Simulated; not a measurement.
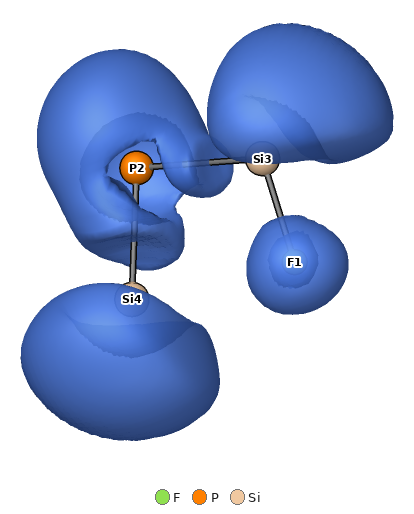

Figure 1: FPSi$_{2}$ (SMILES F[Si]#P=[Si]). Isosurface of the electron localisation function at 0.75 (blue), seen at a tilt. Only the valence region is drawn (cores and ρ < 0.01 e/Å³ removed).

Geometry: PBE0-D3(BJ)/def2-SVP.

Computed with isolated molecule in a Gaussian basis; Kohn-Sham density functional theory, functional PBE0.

```tsv
atom	x (Å)	y (Å)	z (Å)
F	-0.6810	0.3552	-0.7337
P	1.4713	-1.4789	-2.1897
Si	-0.6490	-1.1706	-1.4159
Si	2.0114	0.1596	-1.0462
```

Identify the bonds, lone pairs and shells in this picture.

Answer. The ELF exceeds this value in one region on P in which the atom's valence shell and bonds are merged, two lobes on Si, pointing away from the bonds (lone pairs) and one region wrapped around F (its lone pairs, merged into a ring or cap).

Values along some short contacts:
Si–F (1.67 Å): the ELF peaks at about 0.85 in the valence shell of F, 0.6 Å from its nucleus, and is about 0.50 at the midpoint. Si–P (2.07 Å): the ELF peaks at about 0.85 between the atoms; a covalent bond.

Cost: the run behind this (4 atoms in its input) took 3.9 s of wall time on one thread of Intel Xeon 6975P-C (Granite Rapids). The command was `dft run input.yaml --threads 1 --pin off --max-ram 2610MiB --events-out events.jsonl --progress --plain --runs-dir runs`. The host was shared with other jobs. The program was a development build.
